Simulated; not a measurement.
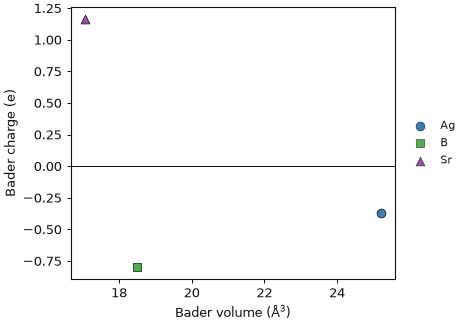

Bader charges of the atoms (positive: electrons lost), against the volumes of their basins.

System: SrAgB, space group P6_3/mmc, 6 atoms in the cell; a = 4.28 Å, b = 4.28 Å, c = 7.67 Å, α = 90.00°, β = 90.00°, γ = 60.00°.

Method: DFT with PBE, PAW plane waves, no spin polarisation, 7×7×4 k mesh, 420 eV cutoff.

Q: Which way does charge flow, and how much?

A: The Bader charges are Sr +1.16 e, Ag −0.37 e and B −0.79 e. Summed over the cell, Sr gives up most (2.3 e) and B takes most (1.6 e).

Q: Which atoms take the most room?

A: Ag has the largest basins, 25.2 Å³ on average, and Sr the smallest, 17.1 Å³.

The structure was built from a prototype or by substitution, so it need not be a known phase. The cell is at 8 GPa in this functional.

Run time: the run behind this (6 atoms in its input) took 46 s (wall time) on one thread (processor not recorded). The program was a development build.
